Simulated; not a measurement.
# TiC/GaN/TaC: conductance against the thickness of the layer, part 3 of 6

How fast does the current through TiC/GaN/TaC fall with each added layer? The lower electrode is TiC rock salt(111), the upper one TaC rock salt(111); the barrier is GaN wurtzite(0001) (whole bilayers). In the first transport cell, after relaxation, the nearest pair of electrode and barrier is C–N at 3.14 Å, at a slant, too long for a bond, at the lower face and C–Ga at 2.52 Å, at a slant, at the upper one. A gap without bonds adds to the barrier. All share a net of side 3.062 Å, which strains the lower electrode by +0.0 %, the upper one by -3.3 % and the barrier by -4.9 %, against typed lattice constants near PBE's. The first steps treat the bulk electrodes alone.

PBE DFT, plane waves, PAW files (the session's first sound run).

So far. Step 4 (Relaxing the interfaces): The largest force component on a free atom ends at 0.037 eV/Å. At one or more of this run's solves the program warned of density in the dipole ramp over its bound, where dipole, forces and levels can be off.

## (5) The open system: T(E)

This step: PBE DFT, plane waves, PAW files; ballistic transmission by layer matching between semi-infinite leads.

System of this step: TiC/GaN/TaC. The cell holds 38 atoms: 16 C, 7 Ti, 4 N, 4 Ga and 7 Ta. Its edges and angles: a = 3.062 Å, b = 3.062 Å, c = 62.603 Å, α = 90.0°, β = 90.0°, γ = 120.0°. Regions: left electrode, 15 atoms (8 C and 7 Ti); barrier, 8 atoms (4 N and 4 Ga); right electrode, 15 atoms (8 C and 7 Ta). Vacuum lies along c.

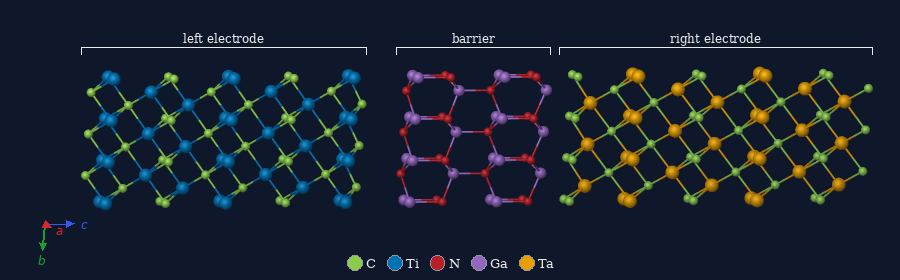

The cell of this step (carbon green, titanium blue, nitrogen red, gallium purple, tantalum orange). Bonds to atoms that aren't drawn are left out. 1×3×1 cells are drawn. Some periodic images of atoms are drawn too.

The relaxed core is set between ideal electrode layers (this cell holds 8 atomic planes between the electrodes; where that differs from the relaxed slab, whole periods were copied in or cut out without a new relaxation), which the solver continues as semi-infinite leads. A wide energy window on a coarse mesh (12×12) shows where the Fermi level lies against the barrier's bands; the projected density of states shows how far the metals' states reach in.

File input.yaml:

```yaml
crystal:
  lattice:
    - [3.062, 0.0, 0.0]
    - [-1.531, 2.6517697864, 0.0]
    - [0.0, 0.0, 62.6029908949]
  atoms:
    - { symbol: C, position: [0.66666667, 0.33333333, 0.1118157439] }
    - { symbol: Ti, position: [0.0, 0.0, 0.131804399] }
    - { symbol: C, position: [0.33333333, 0.66666667, 0.1517930541] }
    - { symbol: Ti, position: [0.66666667, 0.33333333, 0.1717817092] }
    - { symbol: C, position: [0.0, 0.0, 0.1917703642] }
    - { symbol: Ti, position: [0.33333333, 0.66666667, 0.2117590193] }
    - { symbol: C, position: [0.66666667, 0.33333333, 0.2317476744] }
    - { symbol: Ti, position: [0.0, 0.0, 0.2517363294] }
    - { symbol: C, position: [0.33333333, 0.66666667, 0.2717249845] }
    - { symbol: Ti, position: [0.66666667, 0.33333333, 0.2917136396] }
    - { symbol: C, position: [0.0, 0.0, 0.3117022947] }
    - { symbol: Ti, position: [0.33333333, 0.66666667, 0.3316909497] }
    - { symbol: C, position: [0.66666667, 0.33333333, 0.3516796048] }
    - { symbol: Ti, position: [0.0, 0.0, 0.3716682599] }
    - { symbol: C, position: [0.33333333, 0.66666667, 0.385153436] }
    - { symbol: "N", position: [0.66666667, 0.33333333, 0.4266178114] }
    - { symbol: Ga, position: [0.0, 0.0, 0.4356298749] }
    - { symbol: "N", position: [0.0, 0.0, 0.4681869115] }
    - { symbol: Ga, position: [0.66666667, 0.33333333, 0.4792180489] }
    - { symbol: "N", position: [0.66666667, 0.33333333, 0.5109147157] }
    - { symbol: Ga, position: [0.0, 0.0, 0.52223399] }
    - { symbol: "N", position: [0.0, 0.0, 0.5537717869] }
    - { symbol: Ga, position: [0.66666667, 0.33333333, 0.56644778] }
    - { symbol: C, position: [0.0, 0.0, 0.5951906269] }
    - { symbol: Ta, position: [0.33333333, 0.66666667, 0.6133469765] }
    - { symbol: C, position: [0.66666667, 0.33333333, 0.6344883057] }
    - { symbol: Ta, position: [0.0, 0.0, 0.6556296349] }
    - { symbol: C, position: [0.33333333, 0.66666667, 0.6767709641] }
    - { symbol: Ta, position: [0.66666667, 0.33333333, 0.6979122933] }
    - { symbol: C, position: [0.0, 0.0, 0.7190536225] }
    - { symbol: Ta, position: [0.33333333, 0.66666667, 0.7401949517] }
    - { symbol: C, position: [0.66666667, 0.33333333, 0.7613362809] }
    - { symbol: Ta, position: [0.0, 0.0, 0.7824776101] }
    - { symbol: C, position: [0.33333333, 0.66666667, 0.8036189393] }
    - { symbol: Ta, position: [0.66666667, 0.33333333, 0.8247602685] }
    - { symbol: C, position: [0.0, 0.0, 0.8459015977] }
    - { symbol: Ta, position: [0.33333333, 0.66666667, 0.8670429269] }
    - { symbol: C, position: [0.66666667, 0.33333333, 0.8881842561] }
kpoints:
  mp_grid: { grid: [12, 12, 1] }
scf:
  occupations: { method: fermi_dirac, width: 0.1 }
  max_iter: 150
hamiltonian:
  xc: pbe
output:
  transmission:
    kmesh: [12, 12]
    e_range: [-4, 2]
    de: 0.1
    leads: [[6, 8], [30, 32]]
  dos: { projected: true, e_range: [-6, 5], de: 0.05 }
  write_potential: true
  write_density: true
  volumetric_format: npy
  elf: true
```

The run is started by

```bash
$ dft run input.yaml --threads 4 --pin off --max-ram 12288MiB --backend cpu --events-out ev --progress --plain --runs-dir out
```

Numbers of over 12 decimals in the logs are rounded to 6 here.

The log of the run:

```text
[...]
Crystal: 38 atoms, lattice volume = 508.319 Å³
Basis set: ecut = 420 eV, 9857 PW (Γ)
Bands: 194, of which v1, the nominal top of the filled ones, is band 156 counted from 1 (155 counted from 0)
Symmetry: 6 space group operations
[...]
k-points: 19 of 144 (time reversal used)
[...]
SCF iter   1: F=—  HF=-107713.324907 eV  |F-HF|=—  |Δ(HF+E_count)|=         —  Δρ=1.59e-2  dr2=2.39e2  ethr=1.77e-3  ⟨swp⟩=7.0  Hψ=16840  notcnv=0  defer=52
[...]
SCF iter  12: F=-107712.734049 eV  HF=-107712.734049 eV  |F-HF|=2.05e-8  |Δ(HF+E_count)|=   1.48e-8  Δρ=1.49e-6  dr2=2.66e-8  ethr=3.22e-11  ⟨swp⟩=12.5  Hψ=10627  notcnv=0
SCF 1 converged in 12 iterations: F = -107712.734049 eV  dr2 = 2.66e-8
[...]
transmission: 108 of 1064 steps passed
transmission: 216 of 1064 steps passed
[...]
transmission: 1064 of 1064 steps passed
WARN: The output density's exchange-correlation potential varies sharply where the density is thin. Do not read a vacuum level from v_tot or v_xc, or from such a field of the output density. On a cell that repeats whose density bears no net charge and no dipole along the vacuum's axis use v_es (v_loc + v_h of the components); under efield.dipole_correction with no amplitude use v_es + v_field, which holds any externa [...]
SCF converged after 12 iterations
Free energy (F): -107712.734049 eV
[...]
Internal energy: -107712.220353 eV  (E = F + TS)
E sigma→0 (E₀):  -107712.477201 eV
Entropy (-TS):   -0.513696 eV (-13.518 meV/atom)
Fermi energy:    10.685896 eV
[...]
--- Band table (eV; the first three rows and the last of 19) ---
  k-point 0: bands = [... 152 lower, 11.0170, 11.0170, 11.0748, 11.0748, 11.1625, 11.1625, 11.2078, 11.2097, ... 34 higher]
  k-point 1: bands = [... 152 lower, 10.7967, 10.9006, 11.0212, 11.0214, 11.1170, 11.1522, 11.2178, 11.2732, ... 34 higher]
  k-point 2: bands = [... 152 lower, 10.5679, 10.6220, 10.6250, 10.6449, 10.8170, 10.9421, 11.1374, 11.2039, ... 34 higher]
  k-point 18: bands = [... 152 lower, 10.4355, 10.4451, 10.4541, 11.0353, 11.7738, 11.7853, 11.7936, 12.2000, ... 34 higher]
--- Transmission ---
  basis      : 73 plane waves across, 56 finite elements along
  points     : 19, standing for a mesh of 12 x 12
  energies   : 61 from -4.000000 to 2.000000 eV about the Fermi level, 0.100000 eV apart; the leads are filled to 0.000000 eV, and channels, transmission and decay are at 0.000000 eV
  crystal 0  : C1Ti1, at the sites [6, 8], period 2.5027 Å, over 17.52 Å; its Hamiltonian steps by up to 24.1 meV
    offset         : up to 0.0000 Å between an atom of the period and one for which it stands
    channels       : 3.333333e-1 a spin
    conductance    : none, the energies end too early or step too widely for 300 K: set another output.transmission.e_range or a lower de, or, where they end at an eighth of basis.ecutwfc, a higher one
    slowest decay  : 0.0640 /Å at (0.3333, 0.0833)
  crystal 1  : Ta1C1, at the sites [30, 32], period 2.6470 Å, over 18.53 Å; its Hamiltonian steps by up to 14.8 meV
[...]
channels       : 1.208333e0 a spin
[...]
slowest decay  : 0.3231 /Å at (0.3333, 0.3333)
  junction   : crystal 0 to crystal 1, 15.86 to 46.21 Å
    transmission   : 4.044832e-2 a spin
[...]
```

It took 3.3 min on 4 threads of Arm Neoverse V1, shared host; peak memory 3.5 GiB.

In the SCF lines HF is the Harris–Foulkes energy and dr2 the Hartree energy of the density residual, in eV; the loop may stop once dr2 is under the threshold and the program's other checks hold. Hψ counts applications of the Hamiltonian.

This run has no spin polarisation although its electron count is odd.

This step gave:

| Property | Result |
| --- | --- |
| free energy | -107712.7340 eV |
| Fermi energy | 10.69 eV |
| level to which the leads are filled | 0 eV from the Fermi level |
| transmission at the Fermi level (a spin, zone mean) | 0.04045 |
| channels of the lower lead | 0.3333 |
| channels of the upper lead | 1.208 |
| potential step in the lower lead | 24.1 meV |
| potential step in the upper lead | 14.8 meV |

One spin. The transmission, zone mean by energy, zero at the Fermi level:

| energy (eV) | transmission, zone mean |
| --- | --- |
| -4.000 | 0.0774 |
| -3.500 | 0.149 |
| -3.300 | 0.232 |
| -3.000 | 0.139 |
| -2.700 | 0.128 |
| -2.500 | 0.0873 |
| -2.100 | 0.138 |
| -2.000 | 0.105 |
| -1.700 | 0.137 |
| -1.500 | 0.0711 |
| -1.200 | 0.137 |
| -1.000 | 0.0454 |
| -0.500 | 0.0207 |
| 0.000 | 0.0404 |
| 0.500 | 0.00617 |
| 1.000 | 4.2e-4 |
| 1.500 | 3.1e-4 |
| 2.000 | 0.00142 |

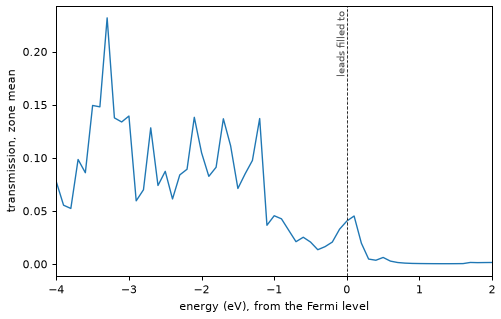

Transmission, zone mean, plotted against energy.

One spin. Table of open channels, zone mean by energy, zero at the Fermi level:

| energy (eV) | lower lead | upper lead |
| --- | --- | --- |
| -4.000 | 1.15 | 1.42 |
| -3.500 | 0.861 | 1.08 |
| -3.000 | 1.22 | 0.833 |
| -2.500 | 1.94 | 0.458 |
| -2.000 | 1.94 | 0.375 |
| -1.500 | 1.42 | 0.576 |
| -1.000 | 0.875 | 0.896 |
| -0.500 | 0.583 | 0.972 |
| 0.000 | 0.333 | 1.21 |
| 0.500 | 0.583 | 1.21 |
| 1.000 | 0.965 | 1.56 |
| 1.500 | 1.26 | 1.47 |
| 2.000 | 1.35 | 1.97 |

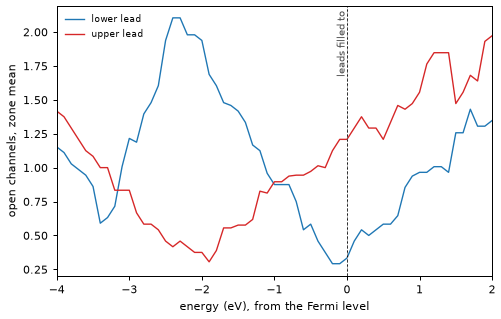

Open channels, zone mean against energy.

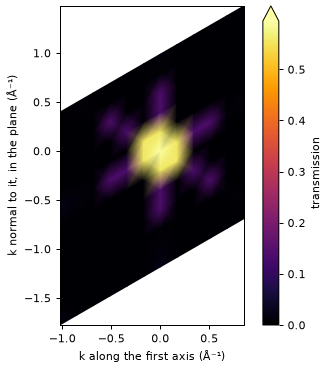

Transmission over k1 and k2. At 0.0000 eV from the Fermi level.

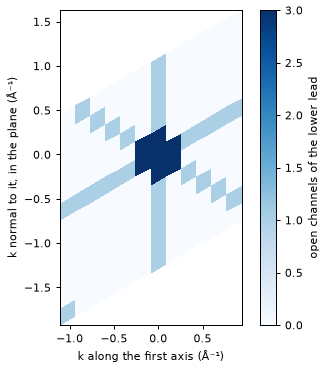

Open channels of the lower lead over k1 and k2. At 0.0000 eV from the Fermi level.

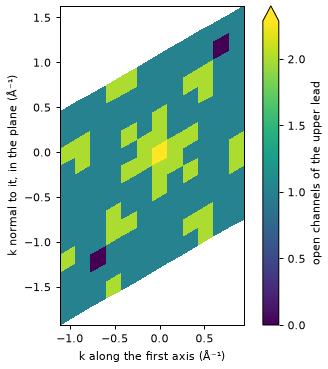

Open channels of the upper lead over k1 and k2. At 0.0000 eV from the Fermi level.

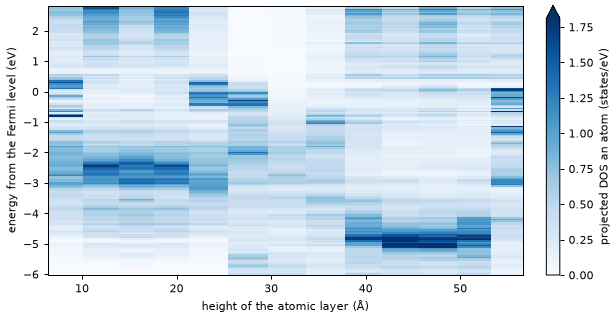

Projected DOS an atom over height of the atomic layer and energy from the Fermi level. Layers: C Ti C Ti C Ti C Ti C Ti C Ti C Ti C N Ga N Ga N Ga N Ga C Ta C Ta C Ta C Ta C Ta C Ta C Ta C; projections on atoms miss part of the total, and the computed bands can run out at the top of the range; a column is the mean of 3 neighbouring layers, the last of those left over.

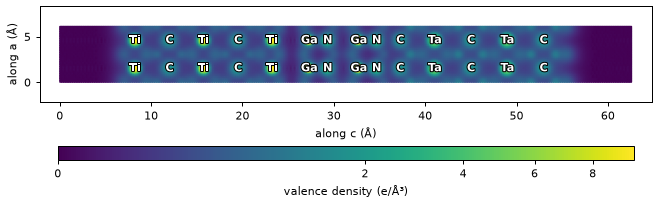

Valence density in the ca plane at fractional y = 0.000, with atoms of Ti and C and Ga and N and Ta within 0.2 Å of it. It is the smooth field of the valence electrons, not physical close to the nuclei. The map starts off the cell's origin, so that atoms lie inside it. The colour scale is stretched toward low values.

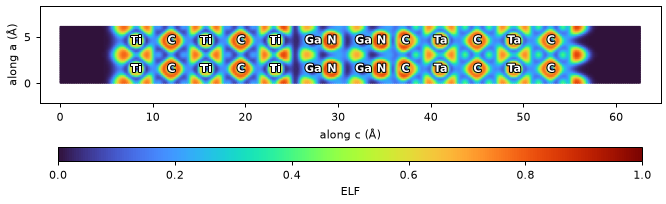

ELF in the ca plane at fractional y = 0.000, with atoms of Ti and C and Ga and N and Ta within 0.2 Å of it. It is the smooth field of the valence electrons, not physical close to the nuclei. The map starts off the cell's origin, so that atoms lie inside it.

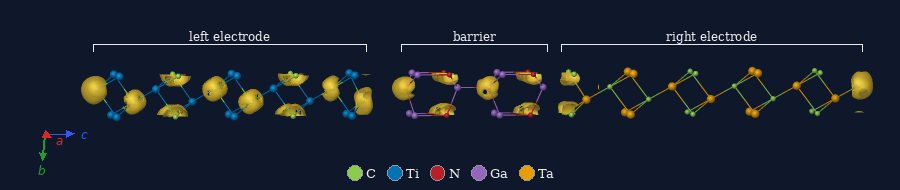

Surface of ELF = 0.79. Bonds to atoms that aren't drawn are left out.

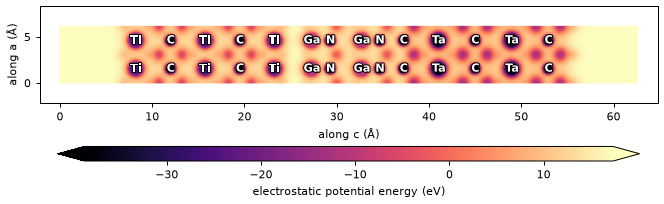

Electrostatic potential energy in the ca plane at fractional y = 0.000, with atoms of Ti and C and Ga and N and Ta within 0.2 Å of it. With pseudopotentials it is smooth inside the atoms' cores, unlike the true potential. The map starts off the cell's origin, so that atoms lie inside it.

At the Fermi level the transmission is 0.040, as a zone mean for one spin on this coarse mesh. At the Fermi level the layers of this cell's barrier hold from 0.024 to 1.6 states an eV and atom. In the worse lead the potential repeats within 24.1 meV, which the program lets pass.

(Continued in part 4 of 6.)

[Logs are printed without paths, hosts, clocks, repeated set-up lines and the standing remarks that a program may print on its own settings, such as how far it seeks lower states.]

[Hosts, paths, dates, database ids (printed as entryN), source tags and the programs' standing remarks are cut or masked in the printed files.]
